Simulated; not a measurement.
# A GaAs/AlAs heterostructure: alignment and tunnelling, part 3 of 4

Wanted: offsets, T(E) and decay with thickness for GaAs/AlAs. The lead is GaAs zinc blende(001) and the layer set into it AlAs zinc blende(001), on a common net of side 4.052 Å (-0.3 % and +0.0 % against typed lattice constants near PBE's). Layer spacings come from each crystal relaxed along the normal on that net, and the joins take bond lengths estimated from both crystals. The first steps treat the bulk crystals alone. PBEsol has lattice constants of its own, so the true strain differs. A measured valence offset exists (0.57 eV, GaAs higher) and is compared at the end.

PBEsol DFT, plane waves, PAW files (the session's first sound run).

So far, slowest decay in the lead, at its filling level (Å⁻¹): step 6 (T(E) of the stack, stack GaAs 12 / AlAs 2, barrier …) 0.0149.

## (7) T(E) of the stack, stack GaAs 12 / AlAs 4, barrier thickness 5.6 Å

Level of this step: PBEsol DFT, plane waves, PAW files; ballistic transmission by layer matching, the first crystal as both leads.

System of this step: GaAs (12) / AlAs (4). The cell holds 16 atoms: 8 As, 6 Ga and 2 Al. Its edges and angles: a = 4.052 Å, b = 4.052 Å, c = 22.369 Å, α = 90.0°, β = 90.0°, γ = 90.0°. Regions: 0: GaAs, 12 atoms (6 As and 6 Ga); 1: AlAs, 4 atoms (2 As and 2 Al). The structure's axis is c.

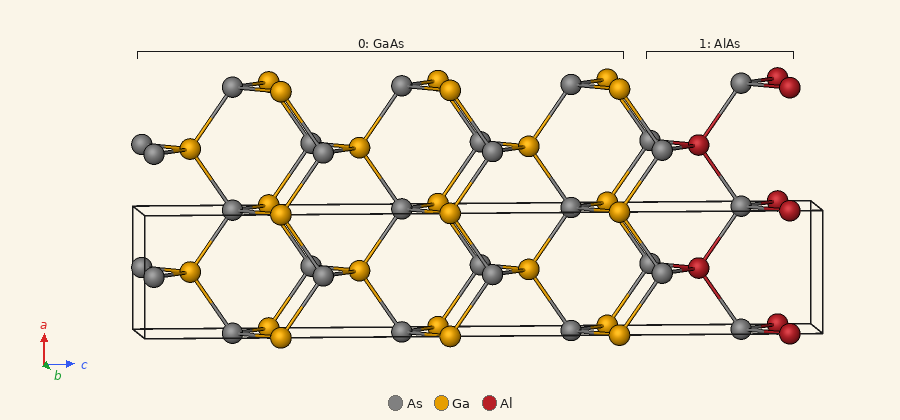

The cell of this step (arsenic grey, gallium orange, aluminium red). 2×1×1 cells are drawn. Some periodic images of atoms are drawn too.

A thicker layer on the same net, with the same lead.

Contents of input.yaml:

```yaml
crystal:
  lattice:
    - [4.052, 0.0, 0.0]
    - [0.0, 4.052, 0.0]
    - [0.0, 0.0, 22.3690914229]
  atoms:
    - { symbol: As, position: [0.5, 0.0, 0.0] }
    - { symbol: Ga, position: [0.5, 0.5, 0.0624198961] }
    - { symbol: As, position: [0.0, 0.5, 0.1248397921] }
    - { symbol: Ga, position: [0.0, 0.0, 0.1872596882] }
    - { symbol: As, position: [0.5, 0.0, 0.2496795843] }
    - { symbol: Ga, position: [0.5, 0.5, 0.3120994803] }
    - { symbol: As, position: [0.0, 0.5, 0.3745193764] }
    - { symbol: Ga, position: [0.0, 0.0, 0.4369392725] }
    - { symbol: As, position: [0.5, 0.0, 0.4993591685] }
    - { symbol: Ga, position: [0.5, 0.5, 0.5617790646] }
    - { symbol: As, position: [0.0, 0.5, 0.6241989607] }
    - { symbol: Ga, position: [0.0, 0.0, 0.6866188567] }
    - { symbol: As, position: [0.5, 0.0, 0.7495916538] }
    - { symbol: Al, position: [0.5, 0.5, 0.8123323142] }
    - { symbol: As, position: [0.0, 0.5, 0.8750729745] }
    - { symbol: Al, position: [0.0, 0.0, 0.9378136348] }
kpoints:
  mp_grid: { grid: [6, 6, 1] }
scf:
  occupations: { method: fermi_dirac, width: 0.02585 }
  max_iter: 120
hamiltonian:
  xc: pbesol
output:
  eigenvalues: true
  transmission:
    leads: [[5, 7]]
    kpoints: [[0.0, 0.0]]
    e_range: [-1.62, 2.08]
    de: 0.05
  write_potential: true
  write_density: true
  volumetric_format: npy
  elf: true
```

The run is started by

```sh
$ dft run input.yaml --threads 4 --pin off --max-ram 16384MiB --backend cpu --events-out ev --progress --plain --runs-dir out
```

Numbers of over 12 decimals in the logs are rounded to 6 here.

Log:

```text
[...]
Crystal: 16 atoms, lattice volume = 367.271 Å³
Basis set: ecut = 420 eV, 7243 PW (Γ)
Bands: 123, of which v1, the nominal top of the filled ones, is band 102 counted from 1 (101 counted from 0)
Symmetry: 4 space group operations
[...]
k-points: 16 of 36
[...]
SCF iter   1: F=—  HF=-62017.959157 eV  |F-HF|=—  |Δ(HF+E_count)|=         —  Δρ=3.06e-3  dr2=6.02e-2  ethr=1.77e-3  ⟨swp⟩=5.8  Hψ=6957  notcnv=0  defer=25
[...]
SCF iter   8: F=-62017.934241 eV  HF=-62017.934241 eV  |F-HF|=1.76e-8  |Δ(HF+E_count)|=   1.59e-6  Δρ=4.89e-6  dr2=8.83e-8  ethr=4.90e-11  ⟨swp⟩=7.6  Hψ=7634  notcnv=0
SCF 1 converged in 8 iterations: F = -62017.934241 eV  dr2 = 8.83e-8
[...]
transmission: 4 of 29 steps passed
transmission: 12 of 29 steps passed
[...]
transmission: 29 of 29 steps passed
SCF converged after 8 iterations
Free energy (F): -62017.934241 eV
[...]
Internal energy: -62017.934240 eV  (E = F + TS)
E sigma→0 (E₀):  -62017.934241 eV
Entropy (-TS):   -0.000001 eV (-0.000 meV/atom)
Fermi energy:    7.784741 eV
[...]
--- Band table (eV; the first three rows and the last of 16) ---
  k-point 0: bands = [... 98 lower, 6.8112, 7.3920, 7.3921, 7.4962, 8.0723, 8.5961, 8.7981, 8.8178, ... 17 higher]
  k-point 1: bands = [... 98 lower, 6.8143, 7.0187, 7.0303, 7.2782, 8.9636, 9.1919, 9.2394, 9.2576, ... 17 higher]
  k-point 2: bands = [... 98 lower, 6.4780, 6.5859, 6.6757, 6.8777, 8.8815, 8.9876, 9.2011, 9.3361, ... 17 higher]
  k-point 15: bands = [... 98 lower, 4.9462, 4.9490, 4.9597, 4.9598, 8.7889, 8.8178, 9.2149, 9.2174, ... 17 higher]
--- Transmission ---
  basis      : 145 plane waves across, 29 finite elements along
  points     : 1, as listed
[...]
channels       : 0.000000e0 a spin
[...]
slowest decay  : 0.0146 /Å at (0.0000, 0.0000)
  junction   : crystal 0 to crystal 0, 10.47 to 30.05 Å
    transmission   : 0.000000e0 a spin
[...]
```

The job ended after 37 s (4 threads of Arm Neoverse V1, shared host; peak memory 1.4 GiB).

Numbers from this step:

```yaml
free_energy: -62017.9342 eV
fermi_energy: 7.785 eV
potential_step_in_the_lower_lead: 0.9 meV
```

One spin. The transmission, mean over the listed wavevectors by energy, zero at the Fermi level:

```csv
energy (eV),"transmission, mean over the listed wavevectors"
-1.620,2.73
-1.420,2.66
-1.220,2.56
-1.020,2.43
-0.820,2.25
-0.620,1.96
-0.420,1.42
-0.220,0.737
-0.020,0
0.180,0.653
0.380,0.745
0.580,0.786
0.780,0.997
0.980,1.05
1.180,1.73
1.380,2.16
1.580,2.25
1.630,2.25
1.780,2.23
1.980,2.05
```

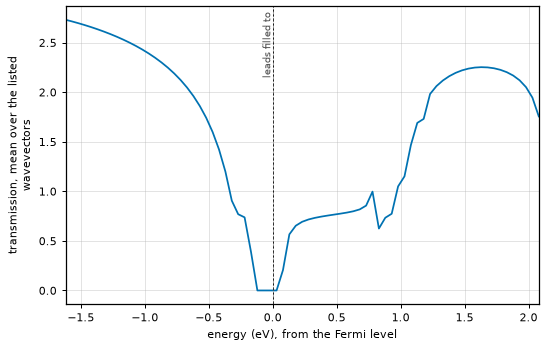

Transmission, mean over the listed wavevectors, plotted against energy.

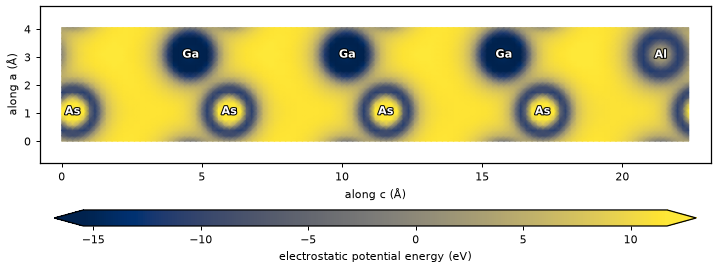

Electrostatic potential energy in the ca plane at fractional y = 0.000, with atoms of As and Ga and Al within 0.2 Å of it. With pseudopotentials it is smooth inside the atoms' cores, unlike the true potential. The map starts off the cell's origin, so that atoms lie inside it.

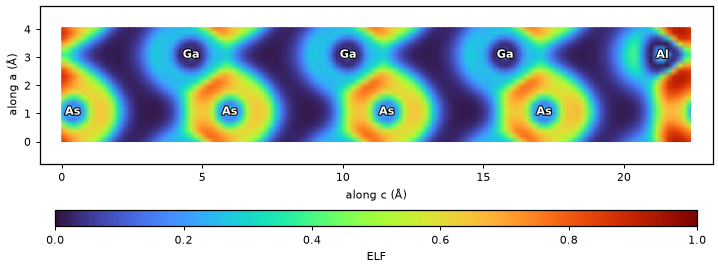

ELF in the ca plane at fractional y = 0.000, with atoms of As and Ga and Al within 0.2 Å of it. It is the smooth field of the valence electrons, not physical close to the nuclei. The map starts off the cell's origin, so that atoms lie inside it.

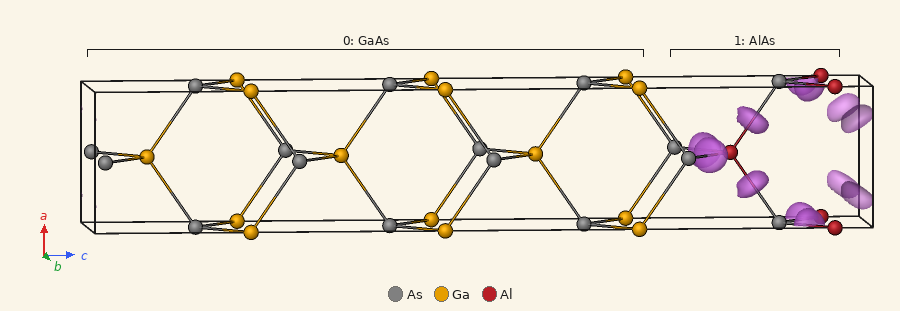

Surface of ELF = 0.84.

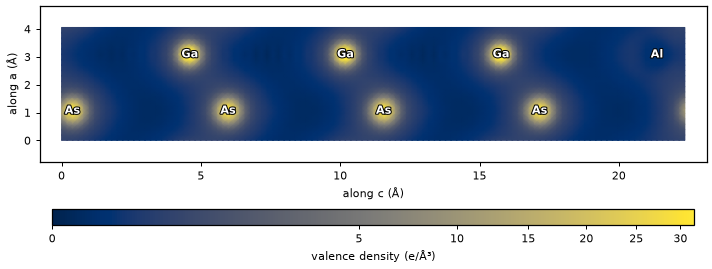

Valence density in the ca plane at fractional y = 0.000, with atoms of As and Ga and Al within 0.2 Å of it. It is the smooth field of the valence electrons, not physical close to the nuclei. The map starts off the cell's origin, so that atoms lie inside it. The colour scale is stretched toward low values.

At the listed wavevectors the lead's channels close after -0.17 eV and open again at +0.08 eV (grid energies). At +0.28 eV, 0.2 eV over the upper of these grid energies, the mean transmission is 0.72, and at -0.37 eV it is 1.2. In the worse lead the potential repeats within 0.9 meV, which the program lets pass.

## (8) T(E) of the stack, stack GaAs 12 / AlAs 6, barrier thickness 8.41 Å

System of this step: GaAs (12) / AlAs (6). The cell holds 18 atoms: 9 As, 6 Ga and 3 Al. Its edges and angles: a = 4.052 Å, b = 4.052 Å, c = 25.339 Å, α = 85.4°, β = 85.4°, γ = 90.0°. Regions: 0: GaAs, 12 atoms (6 As and 6 Ga); 1: AlAs, 6 atoms (3 As and 3 Al). The structure's axis is c.

A thicker layer on the same net, with the same lead.

Contents of input.yaml:

```yaml
crystal:
  lattice:
    - [4.052, 0.0, 0.0]
    - [0.0, 4.052, 0.0]
    - [2.026, 2.026, 25.1759945568]
  atoms:
    - { symbol: As, position: [0.5, 0.0, 0.0] }
    - { symbol: Ga, position: [0.4722696881, 0.4722696881, 0.0554606238] }
    - { symbol: As, position: [-0.0554606238, 0.4445393762, 0.1109212475] }
    - { symbol: Ga, position: [-0.0831909356, -0.0831909356, 0.1663818713] }
    - { symbol: As, position: [0.3890787525, -0.1109212475, 0.221842495] }
    - { symbol: Ga, position: [0.3613484406, 0.3613484406, 0.2773031188] }
    - { symbol: As, position: [-0.1663818713, 0.3336181287, 0.3327637425] }
    - { symbol: Ga, position: [-0.1941121831, -0.1941121831, 0.3882243663] }
    - { symbol: As, position: [0.278157505, -0.221842495, 0.44368499] }
    - { symbol: Ga, position: [0.2504271931, 0.2504271931, 0.4991456138] }
    - { symbol: As, position: [-0.2773031188, 0.2226968812, 0.5546062375] }
    - { symbol: Ga, position: [-0.3050334306, -0.3050334306, 0.6100668613] }
    - { symbol: As, position: [0.1669906288, -0.3330093712, 0.6660187424] }
    - { symbol: Al, position: [0.139117816, 0.139117816, 0.7217643681] }
    - { symbol: As, position: [-0.3887549968, 0.1112450032, 0.7775099937] }
    - { symbol: Al, position: [-0.4166278096, -0.4166278096, 0.8332556193] }
    - { symbol: As, position: [0.0554993776, -0.4445006224, 0.8890012449] }
    - { symbol: Al, position: [0.0276265648, 0.0276265648, 0.9447468705] }
kpoints:
  mp_grid: { grid: [6, 6, 1] }
scf:
  occupations: { method: fermi_dirac, width: 0.02585 }
  max_iter: 120
hamiltonian:
  xc: pbesol
output:
  eigenvalues: true
  transmission:
    leads: [[5, 7]]
    kpoints: [[0.0, 0.0]]
    e_range: [-1.62, 2.08]
    de: 0.05
  write_potential: true
  write_density: true
  volumetric_format: npy
```

Log:

```text
[...]
Crystal: 18 atoms, lattice volume = 413.357 Å³
Basis set: ecut = 420 eV, 8137 PW (Γ)
Bands: 134, of which v1, the nominal top of the filled ones, is band 111 counted from 1 (110 counted from 0)
Symmetry: 1 space group operations
k-points: 20 of 36 (time reversal used)
[...]
k-point 19: bands = [... 107 lower, 4.7285, 4.7471, 4.8425, 4.8533, 8.6338, 8.7674, 9.0677, 9.0882, ... 19 higher]
--- Transmission ---
  basis      : 145 plane waves across, 32 finite elements along
  points     : 1, as listed
[...]
channels       : 0.000000e0 a spin
[...]
slowest decay  : 0.0138 /Å at (0.0000, 0.0000)
  junction   : crystal 0 to crystal 0, 10.47 to 32.86 Å
    transmission   : 0.000000e0 a spin
[...]
[key lines of the parts left out:]
SCF converged after 9 iterations
Free energy (F): -67356.374196 eV
Fermi energy:    7.697152 eV
```

It took 55 s on 4 threads; peak memory 1.7 GiB; 3.6 min of CPU time.

At the listed wavevectors the lead's channels close after -0.22 eV and open again at +0.08 eV (grid energies). At +0.28 eV, 0.2 eV over the upper of these grid energies, the mean transmission is 0.47, and at -0.42 eV it is 0.78. In the worse lead the potential repeats within 1 meV, which the program lets pass.

## (9) Transmission through the layer, stack GaAs 12 / AlAs 8, barrier thickness 11.22 Å

System of this step: GaAs (12) / AlAs (8). The cell holds 20 atoms: 10 As, 6 Ga and 4 Al. Its edges and angles: a = 4.052 Å, b = 4.052 Å, c = 27.983 Å, α = 90.0°, β = 90.0°, γ = 90.0°. Regions: 0: GaAs, 12 atoms (6 As and 6 Ga); 1: AlAs, 8 atoms (4 As and 4 Al). The structure's axis is c.

A thicker layer on the same net, with the same lead.

Contents of input.yaml:

```yaml
crystal:
  lattice:
    - [4.052, 0.0, 0.0]
    - [0.0, 4.052, 0.0]
    - [0.0, 0.0, 27.9828976907]
  atoms:
    - { symbol: As, position: [0.5, 0.0, 0.0] }
    - { symbol: Ga, position: [0.5, 0.5, 0.0498974901] }
    - { symbol: As, position: [0.0, 0.5, 0.0997949803] }
    - { symbol: Ga, position: [0.0, 0.0, 0.1496924704] }
    - { symbol: As, position: [0.5, 0.0, 0.1995899606] }
    - { symbol: Ga, position: [0.5, 0.5, 0.2494874507] }
    - { symbol: As, position: [0.0, 0.5, 0.2993849409] }
    - { symbol: Ga, position: [0.0, 0.0, 0.349282431] }
    - { symbol: As, position: [0.5, 0.0, 0.3991799212] }
    - { symbol: Ga, position: [0.5, 0.5, 0.4490774113] }
    - { symbol: As, position: [0.0, 0.5, 0.4989749014] }
    - { symbol: Ga, position: [0.0, 0.0, 0.5488723916] }
    - { symbol: As, position: [0.5, 0.0, 0.5992118622] }
    - { symbol: Al, position: [0.5, 0.5, 0.6493657663] }
    - { symbol: As, position: [0.0, 0.5, 0.6995196704] }
    - { symbol: Al, position: [0.0, 0.0, 0.7496735745] }
    - { symbol: As, position: [0.5, 0.0, 0.7998274785] }
    - { symbol: Al, position: [0.5, 0.5, 0.8499813826] }
    - { symbol: As, position: [0.0, 0.5, 0.9001352867] }
    - { symbol: Al, position: [0.0, 0.0, 0.9502891908] }
kpoints:
  mp_grid: { grid: [6, 6, 1] }
scf:
  occupations: { method: fermi_dirac, width: 0.02585 }
  max_iter: 120
hamiltonian:
  xc: pbesol
output:
  eigenvalues: true
  dos: { projected: true, e_range: [-5, 7], de: 0.05 }
  transmission:
    leads: [[5, 7]]
    kpoints: [[0.0, 0.0]]
    e_range: [-1.62, 2.08]
    de: 0.05
  write_potential: true
  write_density: true
  volumetric_format: npy
checkpoint:
  write: b8.run
  compress: false
  write_wavefunctions: false
```

Log:

```text
[...]
Crystal: 20 atoms, lattice volume = 459.443 Å³
Basis set: ecut = 420 eV, 9021 PW (Γ)
Bands: 144, of which v1, the nominal top of the filled ones, is band 120 counted from 1 (119 counted from 0)
Symmetry: 4 space group operations
[...]
k-points: 16 of 36
[...]
k-point 15: bands = [... 116 lower, 4.7572, 4.7591, 4.7679, 4.7681, 8.4832, 8.5122, 9.0368, 9.0392, ... 20 higher]
--- Transmission ---
  basis      : 145 plane waves across, 35 finite elements along
  points     : 1, as listed
[...]
channels       : 0.000000e0 a spin
[...]
slowest decay  : 0.0134 /Å at (0.0000, 0.0000)
  junction   : crystal 0 to crystal 0, 10.47 to 35.66 Å
    transmission   : 0.000000e0 a spin
[...]
[key lines of the parts left out:]
SCF converged after 9 iterations
Free energy (F): -72694.812950 eV
Fermi energy:    7.620570 eV
```

Elapsed: 51 s, on 4 threads; peak memory 1.9 GiB.

One spin. Transmission, mean over the listed wavevectors against energy, zero at the Fermi level:

```csv
energy (eV),"transmission, mean over the listed wavevectors"
-1.5200,2.74
-1.2700,2.67
-1.0200,2.13
-0.7700,1.15
-0.5200,0.587
-0.2700,0.372
-0.0200,0
0.2300,0.281
0.4800,0.360
0.6300,0.552
0.7300,0.278
0.9300,1.08
0.9800,1.000
1.2300,1.40
1.4800,1.94
1.7300,2.24
1.7800,2.24
1.9800,1.94
```

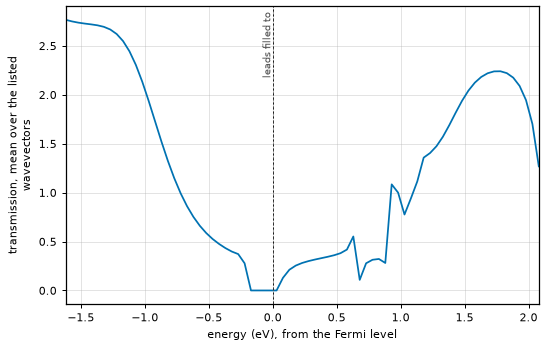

Transmission, mean over the listed wavevectors against energy.

At the listed wavevectors the lead's channels close after -0.22 eV and open again at +0.08 eV (grid energies). At +0.28 eV, 0.2 eV over the upper of these grid energies, the mean transmission is 0.30, and at -0.42 eV it is 0.48. In the worse lead the potential repeats within 1.1 meV, which the program lets pass.

## (10) Side by side

Times are for 4 threads of Arm Neoverse V1, shared host. The runs compared:

| no. | barrier thickness (Å) | potential step in the lower lead (meV) | time | memory (GiB) |
| --- | --- | --- | --- | --- |
| 1 | 2.79 | 0.4 | 35 s | 1.3 |
| 2 | 5.6 | 0.9 | 37 s | 1.4 |
| 3 | 8.41 | 1 | 55 s | 1.7 |
| 4 | 11.22 | 1.1 | 51 s | 1.9 |

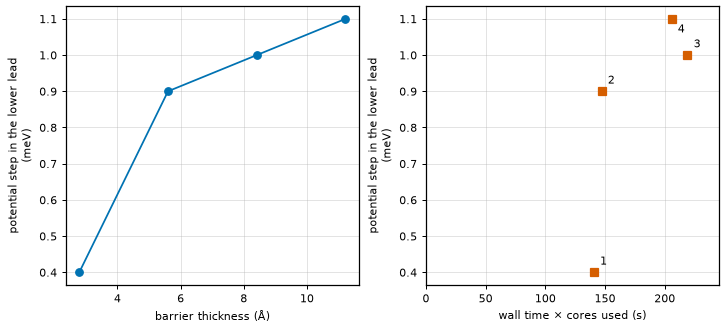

The series as plots; the last panel sets the first result against cost, with the runs numbered as in the table.

The runs together. The transmission, mean over the listed wavevectors by energy, zero at the Fermi level:

| energy (eV) | 2.79 | 5.6 | 8.41 | 11.22 |
| --- | --- | --- | --- | --- |
| -1.520 | 2.83 | 2.70 | 2.74 | 2.74 |
| -1.020 | 2.80 | 2.43 | 2.17 | 2.13 |
| -0.520 | 2.62 | 1.74 | 1.00 | 0.587 |
| -0.020 | 0 | 0 | 0 | 0 |
| 0.480 | 0.929 | 0.765 | 0.499 | 0.360 |
| 0.630 | 0.931 | 0.799 | 0.434 | 0.552 |
| 0.980 | 1.17 | 1.05 | 1.34 | 1.000 |
| 1.480 | 2.42 | 2.22 | 2.12 | 1.94 |
| 1.630 | 2.46 | 2.25 | 2.27 | 2.18 |
| 1.680 | 2.46 | 2.25 | 2.28 | 2.22 |
| 1.730 | 2.47 | 2.24 | 2.27 | 2.24 |
| 1.780 | 2.46 | 2.23 | 2.24 | 2.24 |
| 1.980 | 2.37 | 2.05 | 1.87 | 1.94 |

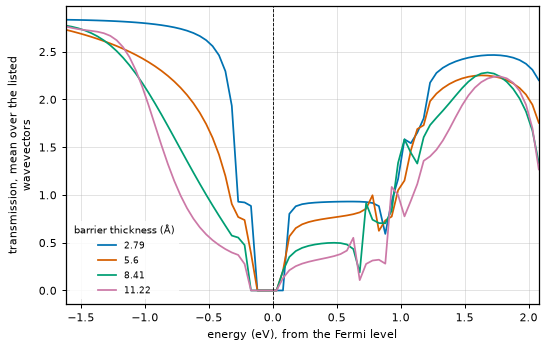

Transmission, mean over the listed wavevectors, plotted against energy.

## (11) Aligning the bands

This step: Band offsets by the line-up of averaged potentials, PBEsol DFT, plane waves, PAW files.

The middles of both crystals in the thickest stack are taken as bulk-like. The averaged potential there ties each bulk run's band edges to one scale.

Contents of align.yaml:

```yaml
offset:
  left: { bulk: { run: GaAs.run }, window: [4.893, 10.478], period: 2.7926 }
  right: { bulk: { run: AlAs.run }, window: [19.804, 23.543], period: 2.8069 }
  interface: { run: b8.run, axis: 3 }
```

The run is started by

```sh
$ dft align-bands align.yaml -- --threads 4 --pin off
```

Log:

```text
valence offset -0.499 eV, conduction offset +0.496 eV (right less left)
  left: levels by pbesol on the potential of pbesol; from 4.89 to 10.48 Å its average varies by 0.0018 eV and climbs by +0.0014; the bulk's density to 0.00 %
  right: levels by pbesol on the potential of pbesol; from 19.80 to 23.54 Å its average varies by 0.0042 eV and climbs by -0.0033; the bulk's density to 0.00 %
  line-up +0.1648 eV
```

Run time: 0.09 s. Hardware: 4 threads.

This step gave:

```
valence-band offset                            : -0.4989 eV
conduction-band offset                         : 0.4957 eV
line-up of the mean potentials                 : 0.1648 eV
climb of the potential across the left window  : 0.001447 eV
climb of the potential across the right window : -0.003334 eV
```

The valence offset is -0.50 eV. Inside the windows the averaged potential varies by 0.0042 eV at most, within the program's limit of 0.03 eV. By hand: the valence edge lies +1.836 eV from the mean potential in the first crystal and +1.173 eV in the second, and the means differ by +0.165 eV across the join, so the offset is (+1.173) − (+1.836) + (+0.165) = -0.499 eV.

## (12) The alignment as a diagram

This step: Band alignment, PBEsol DFT, plane waves, PAW files.

No new run: the edges on one scale.

Band alignment, in eV, zero at the valence edge of the left side:

```
               conduction bottom  valence top
GaAs (PBEsol)               0.24         0.00
AlAs (PBEsol)               0.73        -0.50
```

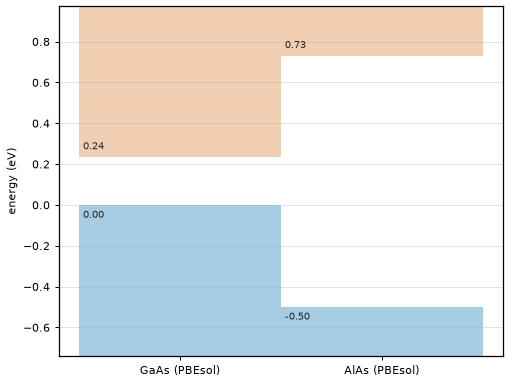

Band alignment. Shaded: valence and conduction bands.

(Continued in part 4 of 4.)

[Logs are printed without paths, hosts, clocks, repeated set-up lines and the standing remarks that a program may print on its own settings, such as how far it seeks lower states.]

[Hosts, paths, dates, database ids (printed as entryN), source tags and the programs' standing remarks are cut or masked in the printed files.]
